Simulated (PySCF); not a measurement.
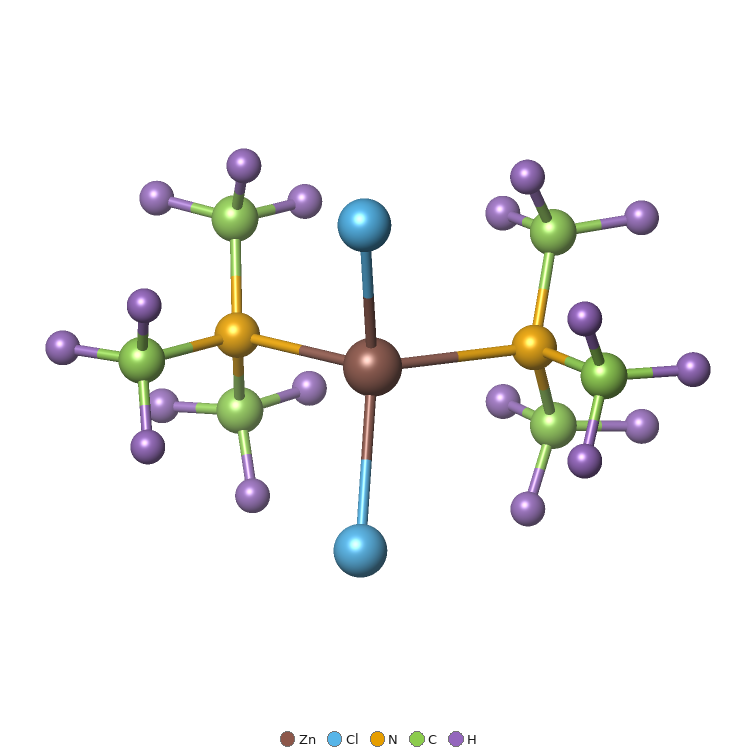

Charge 0, singlet. Computed geometry: PBE0-D3(BJ)/def2-SVP optimisation. No frequency run is at hand to confirm it as a minimum.

**Describe the coordination sphere.**

Zn binds 4 atoms: 2 Cl at 2.23 Å, 2 N at 2.13 Å.

**Give the formal oxidation state and the d-electron count.**

Zn(II), d¹⁰, counting the ligands as closed-shell ions or neutral donors.

The PBE0-D3(BJ)/def2-SVP geometry optimisation behind this (29 atoms in its input) took 3.3 min of wall time on 2 threads of AMD EPYC 9R45, with a peak memory of 2.2 GiB. The host was shared with other jobs, which can slow a run.
